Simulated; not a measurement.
System: Si$_{5}$C$_{19}$.

```
C Si
1.0
    -3.84376   -3.84381    0.00012
     0.00000    3.84369    3.84369
    -4.27016    4.27033   -4.27033
C Si
19 5
Cartesian
  -3.3624 -0.4805 2.2202
  -5.2246 3.2730 0.5707
  -3.2722 5.2256 0.5706
  -3.4789 -0.3639 -1.3656
  -5.2709 1.4279 2.4157
  -1.6226 -0.4805 0.4805
  -3.3624 -2.2202 0.4805
  -5.2871 1.4441 -1.4441
  -3.2722 3.2731 -1.3819
  -3.4789 1.3655 0.3639
  -5.2084 -0.3640 0.3640
  -4.3540 0.5111 -2.3519
  -6.1655 2.3225 1.5212
  -2.4485 0.4896 -0.4896
  -4.3324 -1.3944 -0.4896
  -2.5639 -1.2789 1.2789
  -4.3540 2.3519 -0.5111
  -6.1948 0.5111 -0.5110
  -4.3324 0.4896 1.3944
  -1.3531 1.3530 2.4907
  -4.2927 6.5403 -0.4502
  -6.5393 4.2932 -0.4496
  -4.2927 4.2939 -2.6966
  -2.5475 2.5484 1.2952
```

Space group P3m1 (the run itself found Cm); a generated structure, not necessarily the stable one.

All numbers below come from DFT PBE, scalar-relativistic, plane waves, PAW.

Predict the valence pseudo-density and electron localisation function between the atoms.

Answer. C–C (1.47 Å): the density is about 1.8 e/Å³ at the midpoint; the ELF peaks at about 0.95 between the atoms.
Si–C (1.77 Å): ρ is about 1.1 e/Å³ halfway; the ELF peaks at about 0.95 between the atoms.
Si–Si (2.07 Å): ρ is about 0.87 e/Å³ halfway; the ELF peaks at about 1 between the atoms.

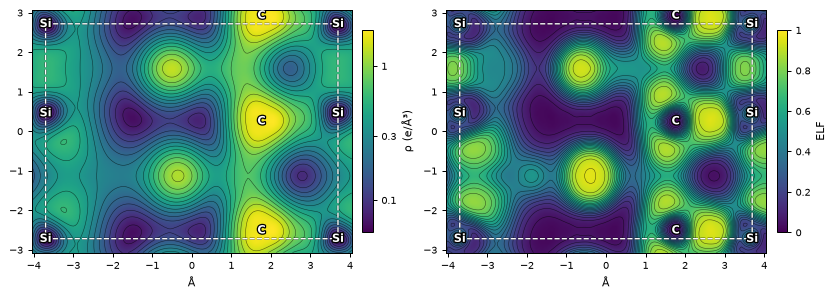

Computed valence pseudo-density and electron localisation function on the (11̄0) plane of the conventional cell, in this order. Atoms just off the plane (C, 0.7 Å away and Si, 0.9 Å away) can leave unmarked features too.

The density is the valence pseudo-density of a PAW calculation; it isn't the true density close to the nuclei.

Time and hardware: the PBE single point behind this (24 atoms in its input) took 39 s on 4 threads of Intel Xeon Platinum 8259CL (Skylake/Cascade Lake), with a peak memory of 0.98 GiB. Launch command: `dft run input.yaml --threads 4 --pin off --max-ram 9216MiB --backend cpu --events-out ev --progress --plain --runs-dir out`. The host was shared, and the program was a development build.
